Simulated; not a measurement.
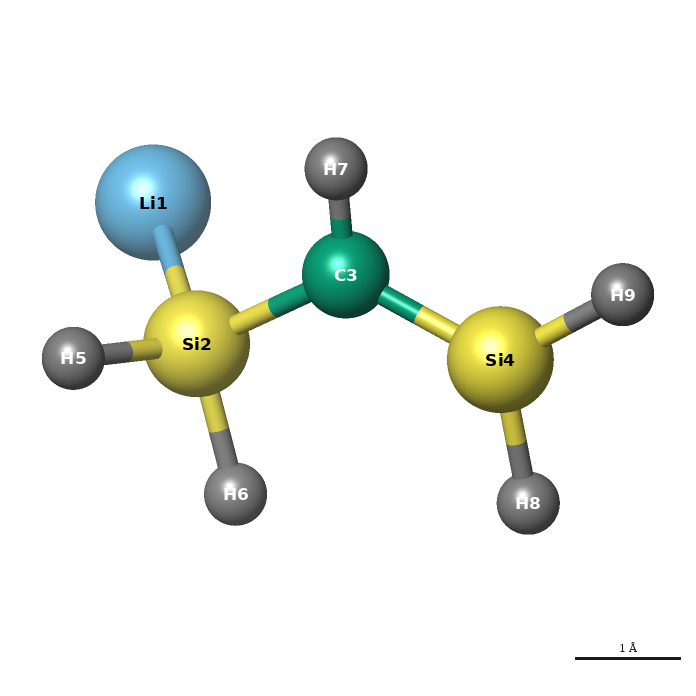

The computed structure is the end point of a PBE0-D4/def2-TZVP optimisation. No frequency run is at hand to confirm it as a minimum.

Which atoms are bonded, and how long are the bonds?

```json
{"bond": "Li1–Si2", "length (Å)": "2.475"}
{"bond": "Si2–C3", "length (Å)": "1.869"}
{"bond": "Si2–H5", "length (Å)": "1.508"}
{"bond": "Si2–H6", "length (Å)": "1.507"}
{"bond": "C3–Si4", "length (Å)": "1.707"}
{"bond": "C3–H7", "length (Å)": "1.089"}
{"bond": "Si4–H8", "length (Å)": "1.480"}
{"bond": "Si4–H9", "length (Å)": "1.484"}
```

Run time: the PBE0-D4/def2-TZVP run behind this (9 atoms in its input) took 44 s of wall time on 2 threads of Arm Neoverse V2. The host was shared with other jobs. The program was a development build.
